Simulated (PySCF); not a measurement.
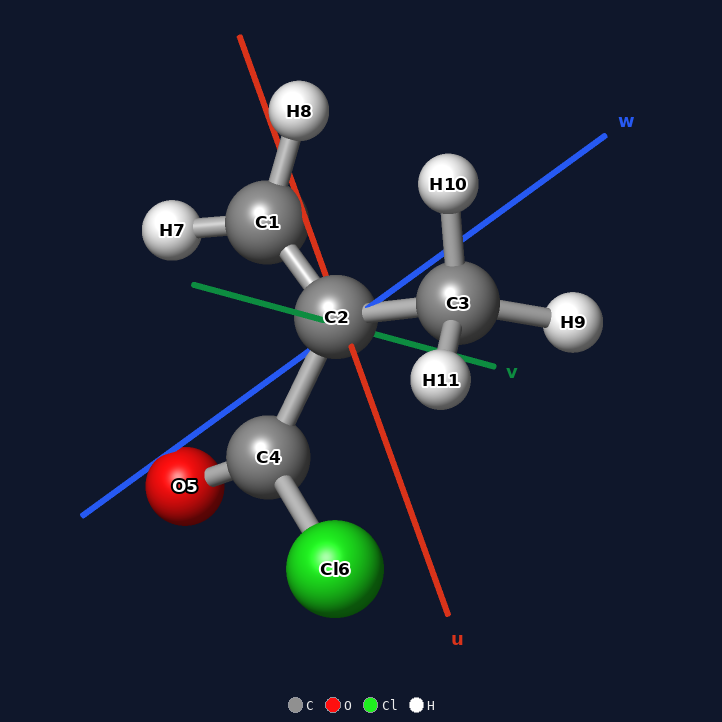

The lines u, v and w are the principal axes of the static dipole polarisability. Geometry: a distorted geometry made from a computed GFN2-xTB structure, not a minimum. Computed with B3LYP/def2-SVPD (PySCF 2.14.0).

Along which axis is the molecule most polarisable, and along which least?

Most along u, least along v.

Give the three principal values.

u 91.9, v 49.8, w 74.6 bohr³; mean 72.1, anisotropy 36.6 bohr³.

Cost: the TDDFT B3LYP/def2-SVPD run behind this (11 atoms in its input) took 30 s on one thread of Arm Neoverse N1, with a peak memory of 0.71 GiB. The host was shared with other jobs.
